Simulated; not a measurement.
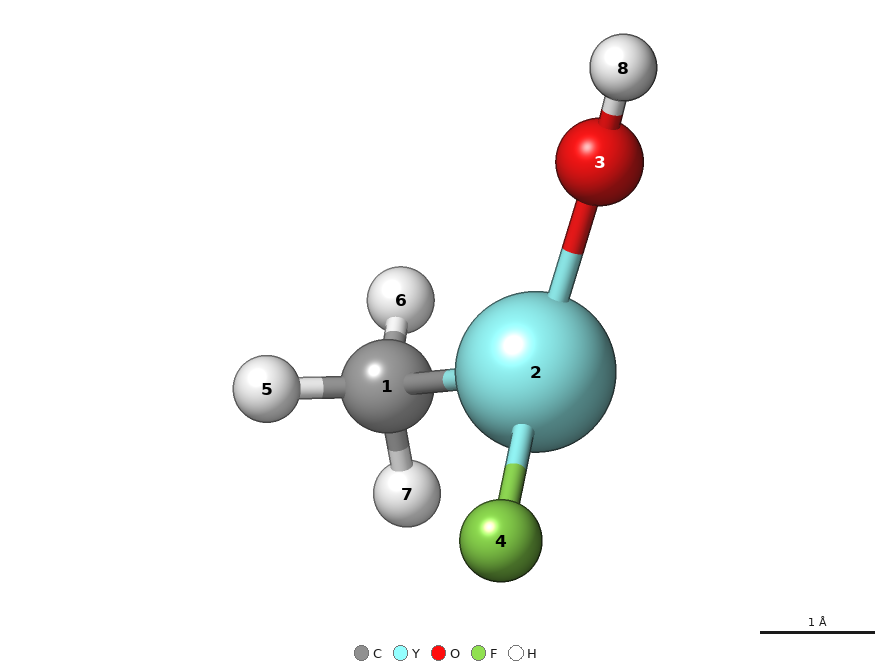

Source: calculation with the program.

Orthographic view with a scale bar. The species is neutral and a spin singlet. Geometry: relaxed with PBE0-D4/def2-TZVP with one coordinate held away from its value at the minimum.

Give an XYZ file in the frame of the picture: x to the right, y up, z towards the viewer, origin at the mean of the atomic positions.

```xyz
8
CH4FOY
C   -0.69  -0.42  -1.22
Y    0.62  -0.29   0.75
O    1.19   1.56   1.29
F    0.32  -1.78   2.05
H   -1.75  -0.44  -0.94
H   -0.57   0.34  -1.89
H   -0.51  -1.36  -1.75
H    1.40   2.39   1.71
```

The run behind this (8 atoms in its input) needed 68 s (wall time) on 4 threads (processor not recorded). The program was a development build.
